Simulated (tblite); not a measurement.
## Geometry relaxation, with input and output: C₃H₇F₃Si₂

- system: C₃H₇F₃Si₂
- method: GFN2-xTB geometry optimisation, gas phase (tblite 0.8.0)

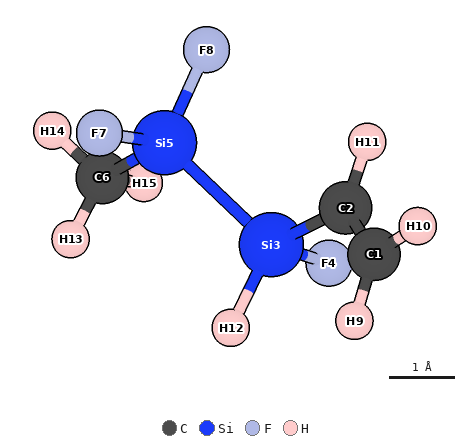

**Figure 1.** The starting structure (ball-and-stick view, seen at a tilt; atoms are numbered from 1 in the order of the input). Bond lengths as drawn: C–C 1.35 Å, C–H 1.08 to 1.10 Å, C–Si 1.83 to 1.85 Å, F–Si 1.59 to 1.62 Å, H–Si 1.49 Å and Si–Si 2.34 Å.

### Summary

- outcome: converged
- total energy: −756.2014 eV
- hardware: 1 CPU thread, shared host
- wall time: 2.8 s
- peak memory: 0.18 GiB

### Input file
```
{"job": {"xc": "GFN2-xTB", "basis": "xTB", "kind": "relax"}, "charge": 0, "multiplicity": 1}
C      3.154100    -0.846800    -0.316600
C      2.130600     0.035300    -0.223600
Si     0.408700    -0.240100    -0.762500
F      0.213000     0.587800    -2.146500
Si    -1.143000     0.474100     0.833600
C     -2.849700     0.397500     0.113400
F     -1.099700    -0.457200     2.127700
F     -0.845800     1.993800     1.285500
H      3.028800    -1.836000    -0.749700
H      4.136100    -0.582700     0.039700
H      2.312400     1.008100     0.217800
H      0.190600    -1.683300    -1.071100
H     -3.112500    -0.619800    -0.173700
H     -3.584100     0.727600     0.845400
H     -2.944000     1.049700    -0.762500
```

The first line tells a small driver script what to run in tblite; the rest is the geometry in Å.

Launched with:
```bash
OMP_NUM_THREADS=1 python <driver script> task.json out
```

### What the program printed
```
step      E/eV     max force
  0    -755.88694    2.335
  1    -755.96822    1.722
  2    -756.00666    0.475
  3    -756.02428    0.430
  4    -756.05597    0.524
  5    -756.06937    0.480
  6    -756.08497    0.280
  7    -756.09410    0.339
  8    -756.10105    0.187
  9    -756.10429    0.157
 10    -756.10648    0.132
 11    -756.10834    0.117
 12    -756.11008    0.102
 13    -756.11149    0.116
 14    -756.11253    0.089
 15    -756.11347    0.090
 16    -756.11471    0.114
 17    -756.11646    0.121
 18    -756.11839    0.128
 19    -756.11994    0.098
 20    -756.12113    0.092
 21    -756.12235    0.103
 22    -756.12370    0.109
 23    -756.12483    0.079
 24    -756.12552    0.056
 25    -756.12595    0.063
 26    -756.12641    0.076
 27    -756.12706    0.077
 28    -756.12783    0.092
 29    -756.12850    0.084
 30    -756.12888    0.043
 31    -756.12905    0.037
 32    -756.12905    0.037
 33    -756.12911    0.034
 34    -756.12939    0.048
 35    -756.12949    0.043
 36    -756.12967    0.044
 37    -756.12982    0.031
 38    -756.12991    0.024
 39    -756.13007    0.030
 40    -756.13024    0.034
 41    -756.13039    0.028
 42    -756.13050    0.025
 43    -756.13060    0.030
 44    -756.13075    0.041
 45    -756.13098    0.044
 46    -756.13130    0.048
 47    -756.13163    0.047
 48    -756.13189    0.039
 49    -756.13207    0.036
 50    -756.13224    0.031
 51    -756.13246    0.045
 52    -756.13274    0.046
 53    -756.13303    0.046
 54    -756.13331    0.049
 55    -756.13364    0.047
 56    -756.13410    0.075
 57    -756.13469    0.081
 58    -756.13530    0.075
 59    -756.13578    0.057
 60    -756.13615    0.061
 61    -756.13660    0.069
 62    -756.13717    0.070
 63    -756.13776    0.075
 64    -756.13823    0.052
 65    -756.13857    0.049
 66    -756.13884    0.054
 67    -756.13910    0.046
 68    -756.13936    0.047
 69    -756.13962    0.043
 70    -756.13983    0.044
 71    -756.14019    0.050
 72    -756.14063    0.057
 73    -756.14102    0.054
 74    -756.14127    0.038
 75    -756.14147    0.042
 76    -756.14175    0.056
 77    -756.14216    0.075
 78    -756.14254    0.056
 79    -756.14274    0.059
 80    -756.14288    0.032
 81    -756.14300    0.036
 82    -756.14345    0.045
 83    -756.14402    0.048
 84    -756.14485    0.073
 85    -756.14567    0.077
 86    -756.14536    0.226
 87    -756.14722    0.121
 88    -756.14837    0.077
 89    -756.14902    0.204
 90    -756.15038    0.124
 91    -756.15139    0.050
 92    -756.15266    0.272
 93    -756.15419    0.082
 94    -756.15530    0.077
 95    -756.15326    0.380
 96    -756.15731    0.068
 97    -756.15821    0.058
 98    -756.15160    0.494
 99    -756.15963    0.051
100    -756.16038    0.057
101    -756.15998    0.234
102    -756.16196    0.058
103    -756.16234    0.064
104    -756.16312    0.070
105    -756.16348    0.066
106    -756.16391    0.040
107    -756.16420    0.039
108    -756.16456    0.054
109    -756.16477    0.063
110    -756.16512    0.055
111    -756.16544    0.036
112    -756.16570    0.047
113    -756.16585    0.031
114    -756.16596    0.024
115    -756.16608    0.020
116    -756.16620    0.020
117    -756.16631    0.035
118    -756.16642    0.044
119    -756.16656    0.046
120    -756.16675    0.039
121    -756.16701    0.040
122    -756.16731    0.042
123    -756.16763    0.038
124    -756.16798    0.065
125    -756.16834    0.045
126    -756.16866    0.080
127    -756.16911    0.053
128    -756.16974    0.063
129    -756.17031    0.066
130    -756.17144    0.121
131    -756.17232    0.104
132    -756.17234    0.194
133    -756.17406    0.054
134    -756.17459    0.035
135    -756.17540    0.113
136    -756.17589    0.061
137    -756.17648    0.095
138    -756.17760    0.112
139    -756.17841    0.175
140    -756.17960    0.084
141    -756.17986    0.214
142    -756.18134    0.065
143    -756.18198    0.055
144    -756.18298    0.063
145    -756.18351    0.080
146    -756.18436    0.057
147    -756.18479    0.085
148    -756.18526    0.051
149    -756.18563    0.074
150    -756.18604    0.058
151    -756.18657    0.054
152    -756.18717    0.085
153    -756.18802    0.095
154    -756.18874    0.061
155    -756.18934    0.082
156    -756.18981    0.117
157    -756.19037    0.072
158    -756.19092    0.062
159    -756.19124    0.031
160    -756.19143    0.034
161    -756.19157    0.031
162    -756.19172    0.034
163    -756.19194    0.039
164    -756.19221    0.032
165    -756.19243    0.032
166    -756.19267    0.031
167    -756.19282    0.034
168    -756.19298    0.022
169    -756.19310    0.024
170    -756.19317    0.022
171    -756.19322    0.019
172    -756.19328    0.017
173    -756.19335    0.018
174    -756.19342    0.020
175    -756.19348    0.019
176    -756.19353    0.015
177    -756.19359    0.015
178    -756.19362    0.011
179    -756.19364    0.009
180    -756.19366    0.011
181    -756.19368    0.011
182    -756.19370    0.011
183    -756.19371    0.011
184    -756.19373    0.009
185    -756.19374    0.007
186    -756.19376    0.008
187    -756.19378    0.008
188    -756.19381    0.013
189    -756.19383    0.011
190    -756.19385    0.012
191    -756.19386    0.011
192    -756.19388    0.009
193    -756.19389    0.008
194    -756.19390    0.006
195    -756.19391    0.008
196    -756.19391    0.008
197    -756.19392    0.011
198    -756.19394    0.013
199    -756.19395    0.011
200    -756.19397    0.007
201    -756.19398    0.007
202    -756.19399    0.010
203    -756.19400    0.012
204    -756.19402    0.009
205    -756.19403    0.011
206    -756.19405    0.010
207    -756.19406    0.010
208    -756.19406    0.008
209    -756.19407    0.006
210    -756.19408    0.007
211    -756.19408    0.006
212    -756.19409    0.007
213    -756.19409    0.007
214    -756.19410    0.009
215    -756.19411    0.010
216    -756.19412    0.007
217    -756.19412    0.005
218    -756.19412    0.005
219    -756.19413    0.005
220    -756.19413    0.006
221    -756.19414    0.008
222    -756.19414    0.009
223    -756.19415    0.008
224    -756.19416    0.009
225    -756.19417    0.011
226    -756.19419    0.014
227    -756.19421    0.019
228    -756.19426    0.025
229    -756.19433    0.030
230    -756.19444    0.034
231    -756.19459    0.038
232    -756.19477    0.048
233    -756.18272    0.498
234    -756.19500    0.035
235    -756.19515    0.034
236    -756.19569    0.050
237    -756.19584    0.045
238    -756.19600    0.027
239    -756.19616    0.031
240    -756.19626    0.042
241    -756.19638    0.028
242    -756.19646    0.024
243    -756.19651    0.026
244    -756.19659    0.025
245    -756.19666    0.025
246    -756.19675    0.033
247    -756.19687    0.028
248    -756.19698    0.046
249    -756.19708    0.043
250    -756.19717    0.027
251    -756.19726    0.023
252    -756.19738    0.023
253    -756.19755    0.022
254    -756.19773    0.023
255    -756.19775    0.057
256    -756.19781    0.035
257    -756.19796    0.020
258    -756.19801    0.022
259    -756.19815    0.038
260    -756.19827    0.026
261    -756.19836    0.025
262    -756.19844    0.021
263    -756.19849    0.033
264    -756.19857    0.026
265    -756.19867    0.019
266    -756.19875    0.021
267    -756.19880    0.020
268    -756.19885    0.030
269    -756.19891    0.017
270    -756.19894    0.026
271    -756.19899    0.019
272    -756.19906    0.017
273    -756.19913    0.019
274    -756.19916    0.031
275    -756.19923    0.016
276    -756.19926    0.013
277    -756.19928    0.013
278    -756.19929    0.011
279    -756.19930    0.009
280    -756.19932    0.010
281    -756.19933    0.012
282    -756.19934    0.012
283    -756.19936    0.011
284    -756.19938    0.013
285    -756.19940    0.016
286    -756.19942    0.012
287    -756.19945    0.013
288    -756.19948    0.014
289    -756.19953    0.017
290    -756.19959    0.018
291    -756.19965    0.019
292    -756.19971    0.023
293    -756.19977    0.023
294    -756.19986    0.021
295    -756.19999    0.021
296    -756.20016    0.028
297    -756.20034    0.036
298    -756.20045    0.058
299    -756.20064    0.027
300    -756.20075    0.020
301    -756.20089    0.019
302    -756.20097    0.022
303    -756.20104    0.022
304    -756.20110    0.016
305    -756.20116    0.016
306    -756.20124    0.016
307    -756.20130    0.014
308    -756.20134    0.012
309    -756.20135    0.012
310    -756.20137    0.009
311    -756.20139    0.008
312    -756.20140    0.006
313    -756.20141    0.004
```

### Trajectory as extended XYZ (Å, eV, eV/Å), 7 of the 12 frames kept, from step=0 to step=313
```
15
Properties=species:S:1:pos:R:3:forces:R:3 step=0 energy=-755.88694
C     3.1541   -0.8468   -0.3166   -1.1700   0.9840   0.0980
C     2.1306    0.0353   -0.2236    2.1670  -0.8630   0.1030
Si    0.4087   -0.2401   -0.7625   -1.4150  -0.6550   0.1670
F     0.2130    0.5878   -2.1465   -0.1010  -0.1490   0.1300
Si   -1.1430    0.4741    0.8336    1.0280   0.0480  -1.2570
C    -2.8497    0.3975    0.1134   -0.7680   0.1900  -0.1560
F    -1.0997   -0.4572    2.1277    0.0810   0.0510   0.4450
F    -0.8458    1.9938    1.2855   -0.0500  -0.2050   0.3250
H     3.0288   -1.8360   -0.7497    0.0010   0.3710   0.1680
H     4.1361   -0.5827    0.0397    0.0600  -0.1240  -0.0270
H     2.3124    1.0081    0.2178    0.2930  -0.0230   0.0480
H     0.1906   -1.6833   -1.0711    0.0470   0.4910  -0.1490
H    -3.1125   -0.6198   -0.1737   -0.0040   0.1550  -0.0620
H    -3.5841    0.7276    0.8454   -0.1560   0.0070  -0.0560
H    -2.9440    1.0497   -0.7625   -0.0130  -0.2780   0.2250
15
Properties=species:S:1:pos:R:3:forces:R:3 step=56 energy=-756.13410
C     3.2086   -0.8128   -0.2374    0.0010  -0.0090  -0.0080
C     2.2116    0.0603   -0.2375    0.0120   0.0070  -0.0060
Si    0.4478   -0.3089   -0.7910    0.0750   0.0010   0.0070
F     0.2200    0.5066   -2.1762   -0.0210  -0.0110   0.0000
Si   -1.1609    0.4106    0.6657   -0.0210  -0.0020   0.0190
C    -2.9774    0.4615    0.1503   -0.0240  -0.0090  -0.0210
F    -1.0679   -0.5146    1.9824    0.0060  -0.0230   0.0300
F    -0.8081    1.8288    1.3433    0.0170   0.0270   0.0020
H     3.0680   -1.8300   -0.5697    0.0110   0.0360   0.0270
H     4.2089   -0.5594    0.0848   -0.0640   0.0020  -0.0090
H     2.4106    1.0697    0.1103    0.0180  -0.0330  -0.0130
H     0.3039   -1.7035   -1.2053    0.0140  -0.0010  -0.0280
H    -3.3287   -0.5319   -0.1138   -0.0350  -0.0090   0.0120
H    -3.5998    0.8305    0.9629    0.0020  -0.0050  -0.0110
H    -3.1410    1.1009   -0.7117    0.0090   0.0280   0.0010
15
Properties=species:S:1:pos:R:3:forces:R:3 step=113 energy=-756.16585
C     3.0739   -0.5664    0.0961    0.0200  -0.0110  -0.0110
C     2.1892    0.1291   -0.6032   -0.0220   0.0220   0.0030
Si    0.4217   -0.4081   -0.9589   -0.0050  -0.0070  -0.0040
F    -0.0257    0.4518   -2.2616    0.0010   0.0020  -0.0010
Si   -1.1137    0.0762    0.6722    0.0040   0.0000  -0.0080
C    -2.8678    0.6222    0.2150    0.0060   0.0020   0.0080
F    -1.2280   -1.2003    1.6515   -0.0120   0.0030  -0.0160
F    -0.5272    1.1349    1.7371   -0.0020   0.0140  -0.0060
H     2.8411   -1.5344    0.5099   -0.0130   0.0190   0.0050
H     4.0752   -0.2081    0.2789    0.0030   0.0010   0.0100
H     2.4878    1.0958   -0.9954    0.0050  -0.0150   0.0060
H     0.3723   -1.7845   -1.4493    0.0020  -0.0190  -0.0070
H    -3.4634   -0.2243   -0.1160   -0.0030   0.0070   0.0060
H    -3.3713    1.0703    1.0690    0.0000  -0.0160   0.0070
H    -2.8685    1.3536   -0.5884    0.0150  -0.0030   0.0090
15
Properties=species:S:1:pos:R:3:forces:R:3 step=170 energy=-756.19317
C     2.7603   -0.0497    0.3445    0.0210  -0.0060   0.0050
C     2.1623   -0.0259   -0.8381   -0.0010  -0.0060  -0.0060
Si    0.3983   -0.5955   -1.1587   -0.0060  -0.0040   0.0100
F    -0.1338    0.3018   -2.4028    0.0030  -0.0010   0.0000
Si   -1.0479   -0.2386    0.5793   -0.0100  -0.0010  -0.0020
C    -2.6407    0.7587    0.3722   -0.0070  -0.0020   0.0020
F    -1.4507   -1.6699    1.2033    0.0020  -0.0140  -0.0020
F    -0.2715    0.3633    1.8592   -0.0010   0.0020  -0.0030
H     2.2547   -0.3978    1.2302    0.0050   0.0020   0.0130
H     3.7788    0.2776    0.4862    0.0020   0.0060  -0.0080
H     2.7205    0.3381   -1.6932    0.0040   0.0070  -0.0030
H     0.3859   -1.9475   -1.7217   -0.0060   0.0030   0.0000
H    -3.3035    0.2972   -0.3541   -0.0040   0.0060  -0.0080
H    -3.1780    0.8253    1.3157   -0.0040  -0.0040   0.0140
H    -2.4391    1.7708    0.0348    0.0030   0.0130  -0.0120
15
Properties=species:S:1:pos:R:3:forces:R:3 step=199 energy=-756.19395
C     2.7843   -0.0469    0.3383   -0.0030  -0.0030  -0.0040
C     2.1678   -0.0325   -0.8351   -0.0030  -0.0070   0.0010
Si    0.3985   -0.5961   -1.1414   -0.0020   0.0040   0.0000
F    -0.1284    0.3053   -2.3857    0.0030  -0.0050   0.0050
Si   -1.0616   -0.2406    0.5857    0.0040  -0.0070  -0.0070
C    -2.6503    0.7621    0.3673   -0.0010   0.0050  -0.0020
F    -1.4688   -1.6767    1.1966   -0.0040   0.0030  -0.0030
F    -0.2933    0.3524    1.8744    0.0000   0.0030   0.0010
H     2.2939   -0.3839    1.2373    0.0000   0.0030  -0.0060
H     3.8057    0.2803    0.4581    0.0030   0.0030   0.0000
H     2.7153    0.3231   -1.7013    0.0010   0.0040   0.0050
H     0.3785   -1.9468   -1.7085    0.0000   0.0030   0.0050
H    -3.3052    0.3079   -0.3709   -0.0040   0.0000   0.0020
H    -3.1986    0.8244    1.3051    0.0010  -0.0040   0.0000
H    -2.4423    1.7760    0.0371    0.0050  -0.0020   0.0030
15
Properties=species:S:1:pos:R:3:forces:R:3 step=256 energy=-756.19781
C     2.6988    0.1942    0.2989   -0.0080   0.0030  -0.0010
C     2.0632    0.0575   -0.8561    0.0000  -0.0120  -0.0160
Si    0.4122   -0.8108   -1.1009    0.0090   0.0000  -0.0190
F    -0.1877   -0.1584   -2.4620   -0.0150  -0.0100   0.0040
Si   -1.1321   -0.4327    0.5459    0.0130  -0.0110  -0.0110
C    -2.4633    0.9039    0.4240   -0.0150  -0.0030  -0.0050
F    -1.8798   -1.8189    0.8877   -0.0050  -0.0210  -0.0010
F    -0.3695   -0.2243    1.9516    0.0190   0.0000   0.0260
H     2.2925   -0.1862    1.2225    0.0040   0.0110  -0.0160
H     3.6514    0.6948    0.3768    0.0110   0.0020   0.0090
H     2.5214    0.4631   -1.7521    0.0080   0.0030   0.0340
H     0.6182   -2.2098   -1.4857   -0.0120   0.0100   0.0050
H    -3.0028    0.8421   -0.5161   -0.0180   0.0050  -0.0190
H    -3.1862    0.7920    1.2292   -0.0090   0.0080   0.0100
H    -2.0408    1.9016    0.4934    0.0180   0.0130   0.0010
15
Properties=species:S:1:pos:R:3:forces:R:3 step=313 energy=-756.20141
C     2.4960    0.4329    0.3092    0.0030   0.0020   0.0020
C     2.0061    0.0735   -0.8687   -0.0010  -0.0030   0.0000
Si    0.4307   -0.9213   -1.1373   -0.0010  -0.0010   0.0000
F    -0.1911   -0.3565   -2.5267    0.0010   0.0000  -0.0010
Si   -1.1565   -0.5905    0.4782   -0.0020  -0.0020   0.0010
C    -2.2594    0.9460    0.5176   -0.0020   0.0020   0.0020
F    -2.1199   -1.8784    0.5744    0.0030  -0.0010   0.0000
F    -0.4500   -0.7161    1.9241   -0.0020  -0.0010  -0.0010
H     2.0047    0.1758    1.2337    0.0010   0.0000   0.0010
H     3.4106    0.9976    0.4077   -0.0010   0.0000  -0.0020
H     2.5487    0.3631   -1.7615    0.0000   0.0010   0.0000
H     0.7481   -2.3094   -1.4804   -0.0010   0.0010  -0.0010
H    -2.8347    1.0462   -0.3983    0.0010   0.0030  -0.0020
H    -2.9625    0.8910    1.3463    0.0000   0.0000   0.0020
H    -1.6754    1.8542    0.6388   -0.0010  -0.0010  -0.0020
```

Hardware used: one thread of Intel Xeon at 2.8 GHz. The machine was shared with other jobs.
